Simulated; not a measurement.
**HfCr: a trial structure relaxed**

Where does HfCr go from the start given, tungsten carbide type (P-6m2, No. 187)?

Program: an electronic-structure code. Level of theory: DFT PBE, scalar-relativistic, plane waves, PAW. These are calculated values, not measurements.

1 further run of the same task is left out (it didn't finish).

### Step 1. The structure to begin with

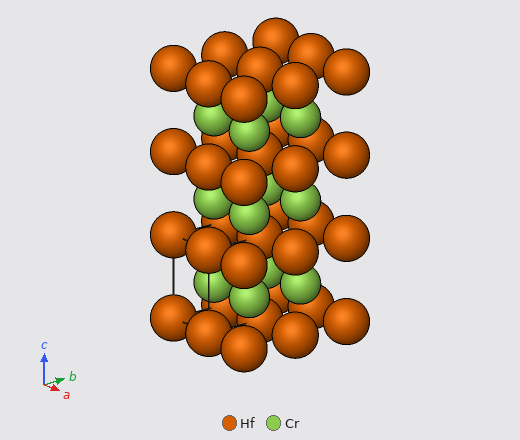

Start, viewed slightly off an axis; hafnium orange, chromium green. 2×2×3 cells are drawn. Atoms on the faces are drawn again on the opposite ones.

Coordinates:

```
CELL_PARAMETERS angstrom
3.22226 0.00000 0.00000
-1.61113 2.79056 0.00000
0.00000 0.00000 3.14283
ATOMIC_POSITIONS crystal
Hf 0.00000 0.00000 0.00000
Cr 0.66667 0.33333 0.50000
```

### Step 2. A first look at the start

input.yaml reads:

```yaml
crystal:
  lattice:
    - [3.2222624673, 0.0, 0.0]
    - [-1.6111312337, 2.7905611544, 0.0]
    - [0.0, 0.0, 3.1428291698]
  atoms:
    - { symbol: Hf, position: [0.0, 0.0, 0.0] }
    - { symbol: Cr, position: [0.6666666667, 0.3333333333, 0.5], spin: 3.0 }
basis:
  ecutwfc: 420
kpoints:
  mp_grid: { grid: [6, 6, 6] }
hamiltonian:
  xc: pbe
scf:
  occupations: { method: gaussian, width: 0.1 }
  lower_state_search: "off"
output:
  forces: true
  stress: true
  eigenvalues: true
  populations: true
magnetization:
  spin_polarized: true
```

The run is started by

```console
dft run input.yaml --threads 1 --pin off --max-ram 2560MiB --backend cpu --events-out ev --progress --plain --runs-dir out
```

The program printed, cut to the lines that bear on the results:

```text
[...]
SCF converged after 17 iterations
Magnetization: 0.4826 μB (20.2413 up, 19.7587 down)
Absolute magnetization: 0.5765 μB (∫|ρ↑−ρ↓|, with the PAW one-centre terms)
Spin contamination: 0.0102 ħ² per cell (⟨S²⟩ above its minimum at these occupations)
Per-site moments (μB) at R_I (Å): [(-0.019376202396909816, 1.0045315659603626), (0.4804155477452188, 1.0045315659603626)]
Free energy (F): -19096.604810 eV
[...]
E sigma→0 (E₀):  -19096.599003 eV
Entropy (-TS):   -0.011613 eV (-5.806 meV/atom)
Fermi energy:    23.515891 eV
[...]
--- Forces (eV/Å), atoms counted from 1 ---
  atom   1  Hf     0.00000000    -0.00000000     0.00000000
  atom   2  Cr    -0.00000000     0.00000000     0.00000000
[...]
--- Stress (GPa, compression-positive) ---
       37.759852      -0.000000       0.000000
       -0.000000      37.759852       0.000000
        0.000000       0.000000      70.716394
  P = ⅓ Tr σ = 48.7454 GPa (487.454 kbar)
--- Band table (eV; the first three rows and the last of 56) ---
  k-point 0 ↑: bands = ["-47.6077", "-37.1531", "-19.0833", "-19.0833", "-18.9882", "-5.7808", "-5.7767", "-5.7767", "12.8563", "12.8863", "12.8863", "12.9032", "12.9032", "12.9377", "12.9634", "16.1211", "19.0846", "22.6734", "22.6734", "22.9574", "22.9574", "25.3755", "25.3755", [...]
--- Löwdin populations: 2 sites ---
  site symbol       q [e]    m [muB]
     0     Hf     25.9647    -0.0704
     1     Cr     13.9665     0.5537
  spilling = 0.001721 (of n_electrons = 40.000000)
```

Run time: 9.6 s. Hardware: 1 thread of Arm Neoverse V1, shared host; peak memory 0.32 GiB.

By site:

| atom | moment in the atom's sphere (μB) | Löwdin electrons |
| --- | --- | --- |
| Hf1 | -0.02 | 25.96 |
| Cr2 | 0.48 | 13.97 |

Read-out: pressure 48.7 GPa, largest force 0.00 eV/Å, gap on this mesh none (metal). With stress or forces this large, a rough relaxation on a coarse mesh goes ahead of the careful one.

[end of part 1 of 3]
